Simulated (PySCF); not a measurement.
C₇H₁₀FNSi

Input

```
{"job": {"kind": "nmr", "xc": "PBE0", "basis": "pcSseg-1"}, "charge": 0, "multiplicity": 1}
C      2.545096     0.191901    -0.778692
C      1.353356    -0.011111     0.147014
C      0.387284    -1.064218    -0.407248
C     -0.928490    -0.993290     0.388584
C     -1.962822    -1.766623    -0.250665
N     -2.776045    -2.372499    -0.779264
C     -1.303413     0.465432     0.524990
C     -2.550998     0.877134     0.653056
F     -2.834788     2.187035     0.780177
Si     0.254854     1.532479     0.430971
H      3.241282     0.908805    -0.349940
H      2.221256     0.568958    -1.746342
H      3.075843    -0.745768    -0.939898
H      1.733225    -0.372356     1.109092
H      0.175101    -0.844287    -1.456767
H      0.811999    -2.069321    -0.355314
H     -0.764549    -1.409064     1.392253
H     -3.447410     0.269872     0.674672
H      0.225836     2.428253    -0.723970
H      0.538233     2.229348     1.684255
```

Run with:

```sh
OMP_NUM_THREADS=1 python probes_run.py task.json out
```

Geometry: GFN2-xTB.

Computed with PBE0/pcSseg-1, SCF density, gas phase, non-relativistic in PySCF.

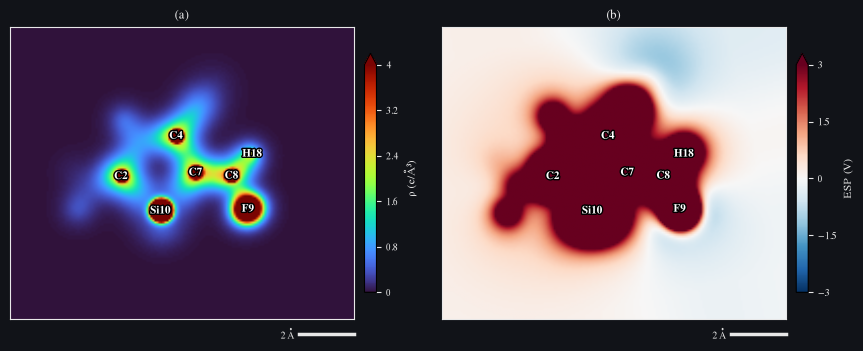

Figure 1. (a) electron density; (b) molecular electrostatic potential on the plane of atoms F9, C8 and H18.

### Read the bonding off the picture.

Atoms in the plane: C, F, Si and H. C–C (1.32 Å): the density is about 2.4 e/Å³ at the midpoint. C–F (1.35 Å): the density is about 2.3 e/Å³ at the midpoint, with its minimum of 1.8 e/Å³ about 0.5 Å from C. C–Si (1.89 Å): ρ at the midpoint is about 0.9 e/Å³. C–H (1.08 Å): ρ is about 2.1 e/Å³ halfway. C–C (1.51 Å): ρ at the midpoint is about 1.6 e/Å³. In this plane, outside the dense part of the molecule, the potential is most negative (−1.1 V) near N6, which lies off the plane.

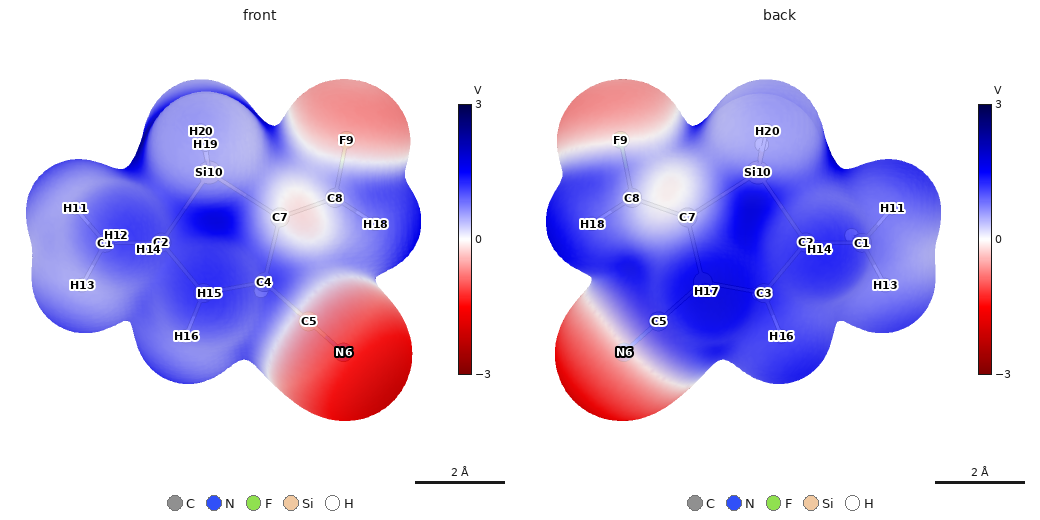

Figure 2. The molecular electrostatic potential painted on the density surface at 0.004 e/bohr³, seen from the front and from behind; red is negative and blue positive.

### Where is the surface potential most negative and most positive?

The most negative region (about −2.0 V) lies over N6, the most positive (about +2.2 V) over Si10. N6 is a likely acceptor of a hydrogen bond.

The PBE0/pcSseg-1 NMR shielding run behind this (20 atoms in its input) took 59 s of wall time on one thread of Arm Neoverse V2, with a peak memory of 1.1 GiB. The host was shared, so the time is rough.
